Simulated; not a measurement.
Run report: Si4H9O2F, molecular dynamics (part 1 of 3)

- system: Si4H9O2F
- method: RKS LDA/STO-3G

It belongs to a series of runs on one base structure; here: dynamics from the last frame of an earlier run. Figures and captions count atoms from 1; the log counts them from 0 in places.

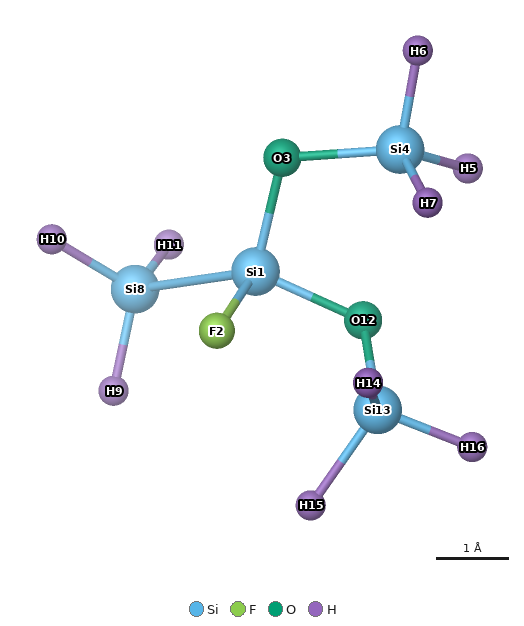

The starting structure (ball-and-stick view, seen at a tilt; atoms are numbered from 1 in the order of the input). Bond lengths as drawn: F–Si 1.69 Å, H–Si 1.41 to 1.65 Å, O–Si 1.64 to 1.70 Å and Si–Si 2.37 Å.

The input:
```yaml
crystal:
  periodic: [false, false, false]
  atoms:
    - { symbol: Si, position_ang: [-0.10918, 0.035763, -0.250018] }
    - { symbol: F, position_ang: [-0.506581, -0.216664, 1.375048] }
    - { symbol: O, position_ang: [1.564762, 0.067281, -0.394508] }
    - { symbol: Si, position_ang: [2.148525, -1.489365, -0.727262] }
    - { symbol: H, position_ang: [1.726973, -2.03764, -2.019912] }
    - { symbol: H, position_ang: [3.576959, -1.381811, -0.849639] }
    - { symbol: H, position_ang: [1.933548, -2.448545, 0.284535] }
    - { symbol: Si, position_ang: [-1.235783, 1.997448, -0.946578] }
    - { symbol: H, position_ang: [-2.625962, 1.842446, -0.577115] }
    - { symbol: H, position_ang: [-0.663387, 3.073798, -0.178391] }
    - { symbol: H, position_ang: [-0.98428, 2.189254, -2.35182] }
    - { symbol: O, position_ang: [-0.446354, -1.486148, -0.76679] }
    - { symbol: Si, position_ang: [-1.162651, -2.447354, 0.434249] }
    - { symbol: H, position_ang: [-0.33367, -2.717109, 1.726258] }
    - { symbol: H, position_ang: [-2.666816, -1.953588, 0.885135] }
    - { symbol: H, position_ang: [-1.483749, -3.663201, -0.288411] }
basis:
  gaussian: { orbitals: STO-3G }
hamiltonian:
  xc: lda
md:
  timestep: 0.25
  n_steps: 166
  ensemble: nvt_langevin
  temperature: 50.0
  initial_velocities: maxwell_boltzmann
  seed: 448105
  friction: 0.001
```

Launched with:
```bash
dft run input.yaml --threads 1 --pin off --max-ram 2048MiB --backend cpu --events-out ev --progress --plain --runs-dir out
```

The program's output:
```
Engine: dft, aarch64-unknown-linux-gnu
Functional definition: SPW92
  exchange = slater_x
  correlation = pw_c
820 factors; integrals over basis functions are off by at most 1.4e-5 eV
mean field evaluation 1: about -37823.1267 eV, gradient 4.4e1 eV
mean field evaluation 2: about -37810.1873 eV, gradient 8.1e1 eV
mean field evaluation 4: about -37829.2723 eV, gradient 6.5e0 eV
mean field evaluation 8: about -37829.3202 eV, gradient 4.9e-1 eV
mean field evaluation 16: about -37829.3210 eV, gradient 1.5e-5 eV
mean field -37829.32099642 eV, -1390.2019049836 hartree, gradient 1.5e-5 eV, S^2 0.000000; 0 other end points of the search recorded, 0 dependent functions left out
the calculation of the forces begins
reference -37829.32102327 eV, -1390.2019059705 hartree; 45, 45 occupied and 15, 15 virtual orbitals, 820 factors
md step     0: t =     0.00 fs  T =    46.9 K  F+E_penalty+E_count = -37829.32099642 eV  E_kin = 0.096945 eV  (26 SCF iters)
these checks for a lower state are left out or cut short: starts, cluster_reference, orbital_swaps, neighbouring_geometries, increment
820 factors; integrals over basis functions are off by at most 1.4e-5 eV
mean field -37829.32348723 eV, -1390.2019965194 hartree, gradient 8.4e-6 eV, S^2 0.000000; 0 other end points of the search recorded, 0 dependent functions left out
the calculation of the forces begins
reference -37829.32351409 eV, -1390.2019975063 hartree; 45, 45 occupied and 15, 15 virtual orbitals, 820 factors
md step     1: t =     0.25 fs  T =    47.9 K  F+E_penalty+E_count = -37829.32348723 eV  E_kin = 0.099017 eV  (22 SCF iters)
[... from here on the SCF iterations and repeated set-up lines of each step are left out, up to the last step ...]
md step     2: t =     0.50 fs  T =    53.2 K  F+E_penalty+E_count = -37829.33572584 eV  E_kin = 0.110022 eV  (22 SCF iters)
md step     3: t =     0.75 fs  T =    63.3 K  F+E_penalty+E_count = -37829.35750913 eV  E_kin = 0.130860 eV  (21 SCF iters)
md step     4: t =     1.00 fs  T =    77.9 K  F+E_penalty+E_count = -37829.38830710 eV  E_kin = 0.161125 eV  (22 SCF iters)
md step     5: t =     1.25 fs  T =    97.3 K  F+E_penalty+E_count = -37829.42737361 eV  E_kin = 0.201230 eV  (22 SCF iters)
md step     6: t =     1.50 fs  T =   118.3 K  F+E_penalty+E_count = -37829.47333761 eV  E_kin = 0.244648 eV  (22 SCF iters)
md step     7: t =     1.75 fs  T =   142.1 K  F+E_penalty+E_count = -37829.52458979 eV  E_kin = 0.293880 eV  (22 SCF iters)
md step     8: t =     2.00 fs  T =   168.5 K  F+E_penalty+E_count = -37829.57944973 eV  E_kin = 0.348543 eV  (22 SCF iters)
md step     9: t =     2.25 fs  T =   195.5 K  F+E_penalty+E_count = -37829.63590655 eV  E_kin = 0.404238 eV  (22 SCF iters)
md step    10: t =     2.50 fs  T =   223.0 K  F+E_penalty+E_count = -37829.69173003 eV  E_kin = 0.461167 eV  (22 SCF iters)
md step    11: t =     2.75 fs  T =   248.6 K  F+E_penalty+E_count = -37829.74446791 eV  E_kin = 0.514120 eV  (22 SCF iters)
md step    12: t =     3.00 fs  T =   271.2 K  F+E_penalty+E_count = -37829.79150150 eV  E_kin = 0.560869 eV  (22 SCF iters)
md step    13: t =     3.25 fs  T =   289.2 K  F+E_penalty+E_count = -37829.83028709 eV  E_kin = 0.598188 eV  (22 SCF iters)
md step    14: t =     3.50 fs  T =   302.2 K  F+E_penalty+E_count = -37829.85852288 eV  E_kin = 0.624911 eV  (22 SCF iters)
md step    15: t =     3.75 fs  T =   310.8 K  F+E_penalty+E_count = -37829.87429235 eV  E_kin = 0.642789 eV  (22 SCF iters)
md step    16: t =     4.00 fs  T =   311.7 K  F+E_penalty+E_count = -37829.87617757 eV  E_kin = 0.644681 eV  (30 SCF iters)
md step    17: t =     4.25 fs  T =   306.1 K  F+E_penalty+E_count = -37829.86353416 eV  E_kin = 0.632962 eV  (30 SCF iters)
md step    18: t =     4.50 fs  T =   293.4 K  F+E_penalty+E_count = -37829.83666373 eV  E_kin = 0.606834 eV  (23 SCF iters)
md step    19: t =     4.75 fs  T =   272.9 K  F+E_penalty+E_count = -37829.79714572 eV  E_kin = 0.564448 eV  (23 SCF iters)
md step    20: t =     5.00 fs  T =   249.3 K  F+E_penalty+E_count = -37829.74792623 eV  E_kin = 0.515695 eV  (23 SCF iters)
md step    21: t =     5.25 fs  T =   223.1 K  F+E_penalty+E_count = -37829.69292935 eV  E_kin = 0.461319 eV  (23 SCF iters)
md step    22: t =     5.50 fs  T =   196.2 K  F+E_penalty+E_count = -37829.63689880 eV  E_kin = 0.405788 eV  (27 SCF iters)
md step    23: t =     5.75 fs  T =   171.7 K  F+E_penalty+E_count = -37829.58505428 eV  E_kin = 0.355064 eV  (23 SCF iters)
md step    24: t =     6.00 fs  T =   152.1 K  F+E_penalty+E_count = -37829.54232442 eV  E_kin = 0.314660 eV  (23 SCF iters)
md step    25: t =     6.25 fs  T =   137.8 K  F+E_penalty+E_count = -37829.51313988 eV  E_kin = 0.284906 eV  (22 SCF iters)
md step    26: t =     6.50 fs  T =   132.2 K  F+E_penalty+E_count = -37829.50091732 eV  E_kin = 0.273439 eV  (22 SCF iters)
md step    27: t =     6.75 fs  T =   135.5 K  F+E_penalty+E_count = -37829.50706992 eV  E_kin = 0.280227 eV  (22 SCF iters)
md step    28: t =     7.00 fs  T =   147.0 K  F+E_penalty+E_count = -37829.53115527 eV  E_kin = 0.303935 eV  (22 SCF iters)
md step    29: t =     7.25 fs  T =   166.2 K  F+E_penalty+E_count = -37829.57085062 eV  E_kin = 0.343627 eV  (22 SCF iters)
md step    30: t =     7.50 fs  T =   190.5 K  F+E_penalty+E_count = -37829.62221601 eV  E_kin = 0.393894 eV  (22 SCF iters)
md step    31: t =     7.75 fs  T =   217.5 K  F+E_penalty+E_count = -37829.68081942 eV  E_kin = 0.449737 eV  (22 SCF iters)
md step    32: t =     8.00 fs  T =   247.1 K  F+E_penalty+E_count = -37829.74208610 eV  E_kin = 0.511087 eV  (23 SCF iters)
md step    33: t =     8.25 fs  T =   276.5 K  F+E_penalty+E_count = -37829.80142514 eV  E_kin = 0.571887 eV  (23 SCF iters)
md step    34: t =     8.50 fs  T =   302.8 K  F+E_penalty+E_count = -37829.85460944 eV  E_kin = 0.626225 eV  (23 SCF iters)
md step    35: t =     8.75 fs  T =   324.4 K  F+E_penalty+E_count = -37829.89820951 eV  E_kin = 0.670883 eV  (22 SCF iters)
md step    36: t =     9.00 fs  T =   340.1 K  F+E_penalty+E_count = -37829.93001205 eV  E_kin = 0.703394 eV  (22 SCF iters)
md step    37: t =     9.25 fs  T =   348.5 K  F+E_penalty+E_count = -37829.94888055 eV  E_kin = 0.720809 eV  (22 SCF iters)
md step    38: t =     9.50 fs  T =   350.7 K  F+E_penalty+E_count = -37829.95450330 eV  E_kin = 0.725223 eV  (22 SCF iters)
md step    39: t =     9.75 fs  T =   347.3 K  F+E_penalty+E_count = -37829.94740144 eV  E_kin = 0.718313 eV  (22 SCF iters)
md step    40: t =    10.00 fs  T =   338.4 K  F+E_penalty+E_count = -37829.92866916 eV  E_kin = 0.699938 eV  (22 SCF iters)
md step    41: t =    10.25 fs  T =   325.1 K  F+E_penalty+E_count = -37829.89981406 eV  E_kin = 0.672317 eV  (22 SCF iters)
md step    42: t =    10.50 fs  T =   307.1 K  F+E_penalty+E_count = -37829.86259697 eV  E_kin = 0.635228 eV  (22 SCF iters)
md step    43: t =    10.75 fs  T =   285.8 K  F+E_penalty+E_count = -37829.81896017 eV  E_kin = 0.590993 eV  (22 SCF iters)
md step    44: t =    11.00 fs  T =   261.8 K  F+E_penalty+E_count = -37829.77097659 eV  E_kin = 0.541450 eV  (22 SCF iters)
md step    45: t =    11.25 fs  T =   237.1 K  F+E_penalty+E_count = -37829.72074322 eV  E_kin = 0.490395 eV  (22 SCF iters)
md step    46: t =    11.50 fs  T =   212.8 K  F+E_penalty+E_count = -37829.67030465 eV  E_kin = 0.440070 eV  (23 SCF iters)
md step    47: t =    11.75 fs  T =   189.7 K  F+E_penalty+E_count = -37829.62150593 eV  E_kin = 0.392268 eV  (27 SCF iters)
md step    48: t =    12.00 fs  T =   168.2 K  F+E_penalty+E_count = -37829.57584397 eV  E_kin = 0.347951 eV  (22 SCF iters)
md step    49: t =    12.25 fs  T =   149.4 K  F+E_penalty+E_count = -37829.53478452 eV  E_kin = 0.308935 eV  (22 SCF iters)
md step    50: t =    12.50 fs  T =   131.6 K  F+E_penalty+E_count = -37829.49992818 eV  E_kin = 0.272127 eV  (22 SCF iters)
md step    51: t =    12.75 fs  T =   118.0 K  F+E_penalty+E_count = -37829.47253519 eV  E_kin = 0.244058 eV  (22 SCF iters)
md step    52: t =    13.00 fs  T =   108.1 K  F+E_penalty+E_count = -37829.45346654 eV  E_kin = 0.223522 eV  (22 SCF iters)
md step    53: t =    13.25 fs  T =   103.5 K  F+E_penalty+E_count = -37829.44319763 eV  E_kin = 0.214133 eV  (22 SCF iters)
md step    54: t =    13.50 fs  T =   102.6 K  F+E_penalty+E_count = -37829.44200993 eV  E_kin = 0.212274 eV  (22 SCF iters)
md step    55: t =    13.75 fs  T =   106.3 K  F+E_penalty+E_count = -37829.45011459 eV  E_kin = 0.219784 eV  (22 SCF iters)
md step    56: t =    14.00 fs  T =   114.2 K  F+E_penalty+E_count = -37829.46725094 eV  E_kin = 0.236133 eV  (22 SCF iters)
md step    57: t =    14.25 fs  T =   126.0 K  F+E_penalty+E_count = -37829.49278947 eV  E_kin = 0.260605 eV  (21 SCF iters)
md step    58: t =    14.50 fs  T =   143.2 K  F+E_penalty+E_count = -37829.52594301 eV  E_kin = 0.296133 eV  (21 SCF iters)
md step    59: t =    14.75 fs  T =   162.6 K  F+E_penalty+E_count = -37829.56551192 eV  E_kin = 0.336257 eV  (23 SCF iters)
md step    60: t =    15.00 fs  T =   183.6 K  F+E_penalty+E_count = -37829.60990688 eV  E_kin = 0.379788 eV  (23 SCF iters)
md step    61: t =    15.25 fs  T =   206.4 K  F+E_penalty+E_count = -37829.65725540 eV  E_kin = 0.426807 eV  (23 SCF iters)
md step    62: t =    15.50 fs  T =   230.0 K  F+E_penalty+E_count = -37829.70549148 eV  E_kin = 0.475633 eV  (23 SCF iters)
md step    63: t =    15.75 fs  T =   251.9 K  F+E_penalty+E_count = -37829.75238631 eV  E_kin = 0.520925 eV  (23 SCF iters)
md step    64: t =    16.00 fs  T =   272.7 K  F+E_penalty+E_count = -37829.79549494 eV  E_kin = 0.564041 eV  (23 SCF iters)
md step    65: t =    16.25 fs  T =   290.7 K  F+E_penalty+E_count = -37829.83237686 eV  E_kin = 0.601160 eV  (23 SCF iters)
md step    66: t =    16.50 fs  T =   304.4 K  F+E_penalty+E_count = -37829.86072317 eV  E_kin = 0.629510 eV  (23 SCF iters)
md step    67: t =    16.75 fs  T =   312.5 K  F+E_penalty+E_count = -37829.87839951 eV  E_kin = 0.646355 eV  (23 SCF iters)
md step    68: t =    17.00 fs  T =   315.4 K  F+E_penalty+E_count = -37829.88364204 eV  E_kin = 0.652399 eV  (23 SCF iters)
md step    69: t =    17.25 fs  T =   311.8 K  F+E_penalty+E_count = -37829.87526614 eV  E_kin = 0.644849 eV  (23 SCF iters)
md step    70: t =    17.50 fs  T =   300.7 K  F+E_penalty+E_count = -37829.85289354 eV  E_kin = 0.621949 eV  (23 SCF iters)
md step    71: t =    17.75 fs  T =   284.4 K  F+E_penalty+E_count = -37829.81718248 eV  E_kin = 0.588191 eV  (23 SCF iters)
md step    72: t =    18.00 fs  T =   261.8 K  F+E_penalty+E_count = -37829.76991820 eV  E_kin = 0.541388 eV  (26 SCF iters)
md step    73: t =    18.25 fs  T =   235.4 K  F+E_penalty+E_count = -37829.71410882 eV  E_kin = 0.486929 eV  (23 SCF iters)
md step    74: t =    18.50 fs  T =   206.8 K  F+E_penalty+E_count = -37829.65376327 eV  E_kin = 0.427701 eV  (22 SCF iters)
md step    75: t =    18.75 fs  T =   178.3 K  F+E_penalty+E_count = -37829.59384176 eV  E_kin = 0.368751 eV  (22 SCF iters)
md step    76: t =    19.00 fs  T =   151.6 K  F+E_penalty+E_count = -37829.53974866 eV  E_kin = 0.313595 eV  (22 SCF iters)
md step    77: t =    19.25 fs  T =   131.4 K  F+E_penalty+E_count = -37829.49659172 eV  E_kin = 0.271726 eV  (22 SCF iters)
md step    78: t =    19.50 fs  T =   117.2 K  F+E_penalty+E_count = -37829.46853558 eV  E_kin = 0.242452 eV  (22 SCF iters)
md step    79: t =    19.75 fs  T =   112.2 K  F+E_penalty+E_count = -37829.45834335 eV  E_kin = 0.232012 eV  (22 SCF iters)
md step    80: t =    20.00 fs  T =   115.7 K  F+E_penalty+E_count = -37829.46700547 eV  E_kin = 0.239305 eV  (22 SCF iters)
md step    81: t =    20.25 fs  T =   128.9 K  F+E_penalty+E_count = -37829.49380567 eV  E_kin = 0.266584 eV  (21 SCF iters)
md step    82: t =    20.50 fs  T =   149.8 K  F+E_penalty+E_count = -37829.53643790 eV  E_kin = 0.309795 eV  (21 SCF iters)
md step    83: t =    20.75 fs  T =   175.0 K  F+E_penalty+E_count = -37829.59094835 eV  E_kin = 0.361923 eV  (22 SCF iters)
md step    84: t =    21.00 fs  T =   205.1 K  F+E_penalty+E_count = -37829.65273469 eV  E_kin = 0.424077 eV  (22 SCF iters)
md step    85: t =    21.25 fs  T =   235.8 K  F+E_penalty+E_count = -37829.71690204 eV  E_kin = 0.487586 eV  (23 SCF iters)
md step    86: t =    21.50 fs  T =   265.8 K  F+E_penalty+E_count = -37829.77859604 eV  E_kin = 0.549740 eV  (23 SCF iters)
md step    87: t =    21.75 fs  T =   293.5 K  F+E_penalty+E_count = -37829.83387884 eV  E_kin = 0.606915 eV  (23 SCF iters)
md step    88: t =    22.00 fs  T =   316.2 K  F+E_penalty+E_count = -37829.87960737 eV  E_kin = 0.653985 eV  (23 SCF iters)
md step    89: t =    22.25 fs  T =   331.7 K  F+E_penalty+E_count = -37829.91336981 eV  E_kin = 0.685964 eV  (23 SCF iters)
md step    90: t =    22.50 fs  T =   342.8 K  F+E_penalty+E_count = -37829.93398758 eV  E_kin = 0.708969 eV  (23 SCF iters)
md step    91: t =    22.75 fs  T =   346.2 K  F+E_penalty+E_count = -37829.94124395 eV  E_kin = 0.716024 eV  (23 SCF iters)
md step    92: t =    23.00 fs  T =   343.3 K  F+E_penalty+E_count = -37829.93563843 eV  E_kin = 0.710062 eV  (23 SCF iters)
md step    93: t =    23.25 fs  T =   334.2 K  F+E_penalty+E_count = -37829.91827076 eV  E_kin = 0.691280 eV  (23 SCF iters)
md step    94: t =    23.50 fs  T =   320.7 K  F+E_penalty+E_count = -37829.89080527 eV  E_kin = 0.663281 eV  (23 SCF iters)
md step    95: t =    23.75 fs  T =   303.6 K  F+E_penalty+E_count = -37829.85514055 eV  E_kin = 0.627900 eV  (23 SCF iters)
md step    96: t =    24.00 fs  T =   283.1 K  F+E_penalty+E_count = -37829.81329486 eV  E_kin = 0.585503 eV  (27 SCF iters)
md step    97: t =    24.25 fs  T =   260.3 K  F+E_penalty+E_count = -37829.76746035 eV  E_kin = 0.538321 eV  (23 SCF iters)
md step    98: t =    24.50 fs  T =   237.5 K  F+E_penalty+E_count = -37829.71966877 eV  E_kin = 0.491229 eV  (23 SCF iters)
md step    99: t =    24.75 fs  T =   214.1 K  F+E_penalty+E_count = -37829.67181821 eV  E_kin = 0.442884 eV  (23 SCF iters)
md step   100: t =    25.00 fs  T =   192.4 K  F+E_penalty+E_count = -37829.62574236 eV  E_kin = 0.397932 eV  (23 SCF iters)
md step   101: t =    25.25 fs  T =   172.2 K  F+E_penalty+E_count = -37829.58321740 eV  E_kin = 0.356128 eV  (23 SCF iters)
md step   102: t =    25.50 fs  T =   154.3 K  F+E_penalty+E_count = -37829.54591988 eV  E_kin = 0.319165 eV  (22 SCF iters)
```

Cost: the LDA/STO-3G dynamics run behind this (16 atoms in its input) took 11 min (wall time) on one thread of Arm Neoverse V1, with a peak memory of 0.12 GiB. The host was shared with other jobs. The program was a development build.
